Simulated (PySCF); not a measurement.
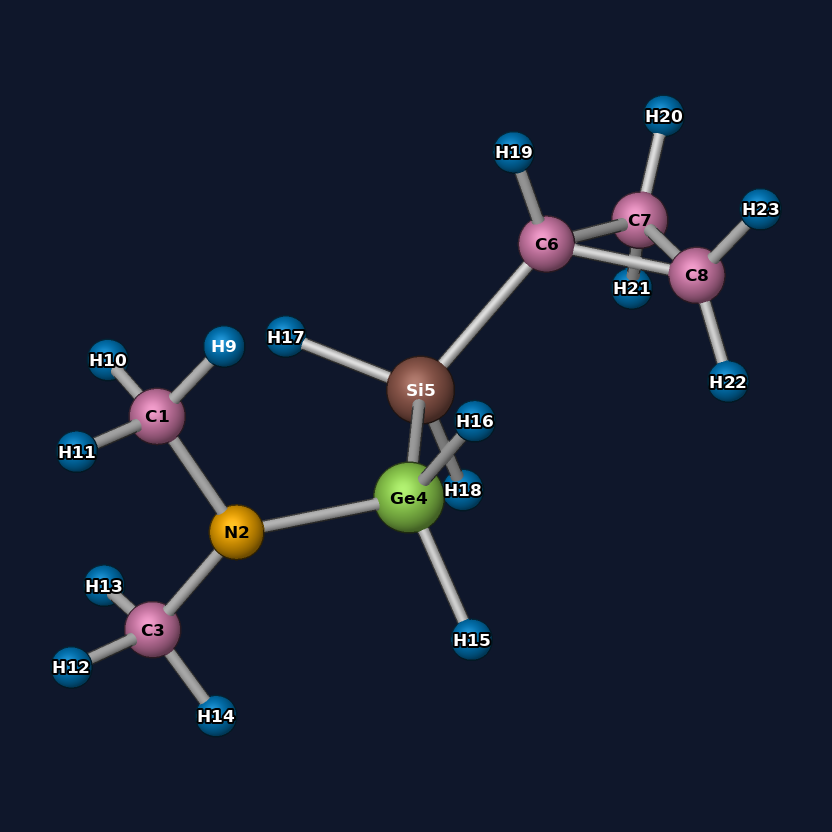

The questions are on Hirshfeld charges. The computed structure is the end point of a GFN2-xTB optimisation. No frequency run is at hand to confirm it as a minimum. Method: PBE0/pcSseg-1, gas phase (PySCF 2.14.0).

List the Hirshfeld charges.

```
atom  value (e)
  C1      −0.08
  N2      −0.18
  C3      −0.08
 Ge4       0.27
 Si5       0.25
  C6      −0.13
  C7      −0.09
  C8      −0.09
  H9       0.04
 H10       0.02
 H11       0.04
 H12       0.04
 H13       0.02
 H14       0.04
 H15      −0.08
 H16      −0.07
 H17      −0.08
 H18      −0.08
 H19       0.04
 H20       0.05
 H21       0.04
 H22       0.04
 H23       0.05
```

The geometry is semi-empirical. Around Ge, Si such bond lengths and angles can be off by a tenth of an ångström or more and by several degrees, and values that hang on the shape move with them.

Time and hardware: the PBE0/pcSseg-1 NMR shielding run behind this (23 atoms in its input) took 62 s (wall time) on one thread (processor not recorded).
